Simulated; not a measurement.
# V2MoS6: what a guessed cell relaxes into

The task: take a trial cell of V2MoS6 to zero force and stress.

Program: an electronic-structure code. Level of theory: DFT PBE, scalar-relativistic, plane waves, PAW. These are calculated values, not measurements.

### 1 The system as given

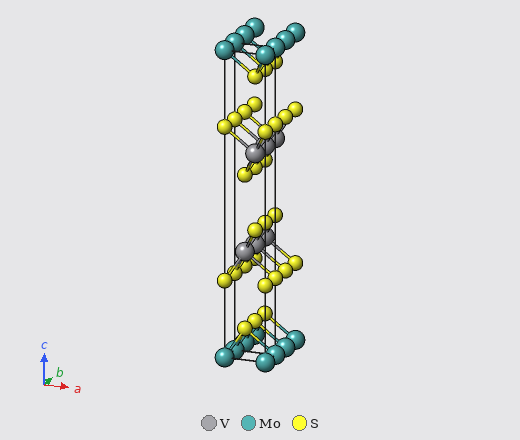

Start, viewed slightly off an axis; vanadium grey, molybdenum teal, sulfur yellow. 1×3×1 cells are drawn. Atoms on the faces are drawn again on the opposite ones.

As a file:

```cif
data_structure
_symmetry_space_group_name_H-M 'P 1'
_symmetry_Int_Tables_number 1
_cell_length_a 3.3442
_cell_length_b 3.3442
_cell_length_c 19.3467
_cell_angle_alpha 90.000
_cell_angle_beta 90.000
_cell_angle_gamma 120.000
_cell_volume 187.37
loop_
_atom_site_label
_atom_site_type_symbol
_atom_site_fract_x
_atom_site_fract_y
_atom_site_fract_z
_atom_site_occupancy
V1 V 0.33333 0.66667 0.33333 1
V2 V 0.66667 0.33333 0.66667 1
Mo1 Mo 0.00000 0.00000 0.00000 1
S1 S 0.00000 0.00000 0.75000 1
S2 S 0.33333 0.66667 0.08333 1
S3 S 0.66667 0.33333 0.41667 1
S4 S 0.00000 0.00000 0.25000 1
S5 S 0.33333 0.66667 0.58333 1
S6 S 0.66667 0.33333 0.91667 1
```

The start is an ordering of an alloy on its end members' structure types: elements ordered on the sites of the MoS2 type, V/Mo on Mo (P-3m1, No. 164).

### 2 The guess as it stands, on a coarse mesh

File input.yaml:

```yaml
crystal:
  lattice:
    - [3.3441537, 0.0, 0.0]
    - [-1.67207685, 2.89612206, 0.0]
    - [0.0, 0.0, 19.34672621]
  atoms:
    - { symbol: V, position: [0.33333333, 0.66666667, 0.33333333], spin: -2.0 }
    - { symbol: V, position: [0.66666667, 0.33333333, 0.66666667], spin: 2.0 }
    - { symbol: Mo, position: [0.0, 0.0, 0.0], spin: -1.0 }
    - { symbol: S, position: [0.0, 0.0, 0.75] }
    - { symbol: S, position: [0.33333333, 0.66666667, 0.08333333] }
    - { symbol: S, position: [0.66666667, 0.33333333, 0.41666667] }
    - { symbol: S, position: [0.0, 0.0, 0.25] }
    - { symbol: S, position: [0.33333333, 0.66666667, 0.58333333] }
    - { symbol: S, position: [0.66666667, 0.33333333, 0.91666667] }
basis:
  ecutwfc: 420
kpoints:
  mp_grid: { grid: [6, 6, 1] }
hamiltonian:
  xc: pbe
scf:
  occupations: { method: gaussian, width: 0.1 }
  lower_state_search: "off"
output:
  forces: true
  stress: true
  eigenvalues: true
  populations: true
magnetization:
  spin_polarized: true
```

On the command line:

```sh
dft run input.yaml --threads 1 --pin off --max-ram 2560MiB --backend cpu --events-out ev --progress --plain --runs-dir out
```

The program printed, cut to the lines that bear on the results:

```text
[...]
SCF converged after 23 iterations
an eigenvalue changed by more than its tolerance at an iteration that met the thresholds in force, so the SCF went on 1 time: the last check found none over its tolerance
Magnetization: 0.0000 μB (38.0000 up, 38.0000 down)
Absolute magnetization: 2.7054 μB (∫|ρ↑−ρ↓|, with the PAW one-centre terms)
Spin contamination: 0.9840 ħ² per cell (⟨S²⟩ above its minimum at these occupations)
[...]
Free energy (F): -16198.885665 eV
[...]
E sigma→0 (E₀):  -16198.880526 eV
Entropy (-TS):   -0.010278 eV (-1.142 meV/atom)
Fermi energy:    7.210819 eV
[...]
--- Forces (eV/Å), atoms counted from 1 ---
  atom   1  V      0.00000000     0.00000000     0.01347986
[...]
  atom   8  S      0.00000000     0.00000000     2.16434335
[...]
--- Stress (GPa, compression-positive) ---
      -11.191697       0.000000      -0.000000
        0.000000     -11.191697       0.000000
       -0.000000       0.000000     -14.862382
  P = ⅓ Tr σ = -12.4153 GPa (-124.153 kbar)
--- Band table (eV; the first three rows and the last of 14) ---
[...]
--- Löwdin populations: 9 sites ---
  site symbol       q [e]    m [muB]
     0      V     12.2070    -1.1376
     1      V     12.2070     1.1377
     2     Mo     13.5342    -0.0000
     3      S      6.3128    -0.1350
     4      S      6.1372     0.0007
     5      S      6.3055     0.1341
     6      S      6.3128     0.1350
     7      S      6.3055    -0.1341
     8      S      6.1372    -0.0007
  spilling = 0.007117 (of n_electrons = 76.000000)
```

Wall time 13 s (1 thread of Intel Xeon Platinum 8488C (Sapphire Rapids), shared host); peak memory 0.54 GiB.

By site:

```csv
atom,moment in the atom's sphere (μB),Löwdin electrons
V1,-0.94,12.21
V2,0.94,12.21
Mo3,0.00,13.53
S4,-0.09,6.31
S5,0.00,6.14
S6,0.09,6.31
S7,0.09,6.31
S8,-0.09,6.31
S9,0.00,6.14
```

The Löwdin counts miss 0.54 of the 76 electrons, which the atomic orbitals do not span, so they are no charges.

Read-out: pressure -12.4 GPa, largest force 2.16 eV/Å, gap on this mesh none (metal). A guess like this is first relaxed loosely on the coarse mesh.

[end of part 1 of 4]
